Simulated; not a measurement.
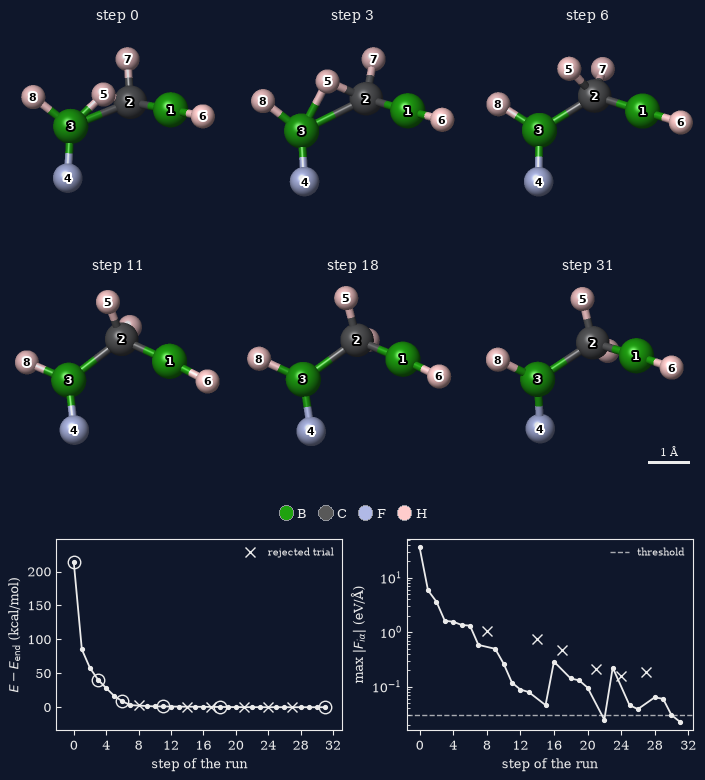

Frames of a relaxation of CH4B2F (charge +1), marked on the history of the run. The picture is a ball-and-stick view, seen from a free direction.



The calculation used RKS PBE-D4/def2-SVP. (force threshold 0.03 eV/Å; at most 250 steps)

Describe the path.

The atom that moves furthest after the best rigid fit is H7 (1.20 Å). By element the largest moves are H 1.20 Å, F 0.50 Å, C 0.39 Å, B 0.19 Å. Near-neighbour distances that change, for instance: B3–H5 1.150 → 2.289 Å, C2–H5 0.722 → 1.120 Å, B1–H6 1.176 → 1.198 Å, C2–H7 1.102 → 1.124 Å. Bonds break: B3–H5 (1.15 → 2.29 Å). Bond angles that change, for instance: B3–C2–H5 37.0° → 109.6°, H5–C2–H7 75.3° → 109.7°, B1–C2–H5 119.2° → 109.2°. Over 25 accepted moves (31 points after the start) the energy falls by 214.1 kcal/mol. Largest force component: 36 eV/Å at the start, 0.023 eV/Å at the end. The line search rejected the trial steps at points 8, 14, 17, 21, 24, 27 of the run, counted from 0. The forces were under the threshold at step 22 (counted from 0), but the run went on from there. From step 0 to 3: H5 moves most (0.54 Å), energy −173.5 kcal/mol. From step 3 to 6: H5 moves most (0.57 Å), energy −31.8 kcal/mol. From step 6 to 11: H5 moves most (0.42 Å), energy −7.60 kcal/mol. From step 11 to 18: F and H atoms move most (0.51 Å), energy −0.73 kcal/mol. From step 18 to 31: H8 moves most (0.51 Å), energy −0.42 kcal/mol.

```
step  E − E(0), kcal/mol  largest force component, eV/Å      note
   0                0.00                        36.0496          
   1             -128.88                         5.8559          
   2             -156.19                         3.6402          
   3             -173.54                         1.6182          
   4             -185.88                         1.5586          
   5             -197.44                         1.3586          
   6             -205.36                         1.3178          
   7             -211.00                         0.5844          
   8             -210.36                         1.0736  rejected
   9             -212.29                         0.4945          
  10             -212.91                         0.2651          
  11             -212.96                         0.1183          
  12             -213.05                         0.0883          
  13             -213.26                         0.0793          
  14             -213.24                         0.7404  rejected
  16             -213.55                         0.2881          
  17             -213.38                         0.4662  rejected
  18             -213.69                         0.1411          
  19             -213.79                         0.1303          
  20             -213.93                         0.0959          
  21             -213.88                         0.2106  rejected
  22             -213.99                         0.0247          
  23             -214.03                         0.2233          
  24             -214.02                         0.1598  rejected
  25             -214.07                         0.0455          
  27             -214.08                         0.1835  rejected
  28             -214.09                         0.0635          
  29             -214.10                         0.0596          
  30             -214.11                         0.0300          
  31             -214.11                         0.0226
```

Time and hardware: a run of the calculation behind this (8 atoms in its input) took 36 s of wall time on 2 threads of Arm Neoverse V1. Launch command: `dft run in.yaml --threads 2 --pin off --events-out ev --progress --plain --max-ram 4352MiB`. The host was shared, so the time is rough. The program was a development build.
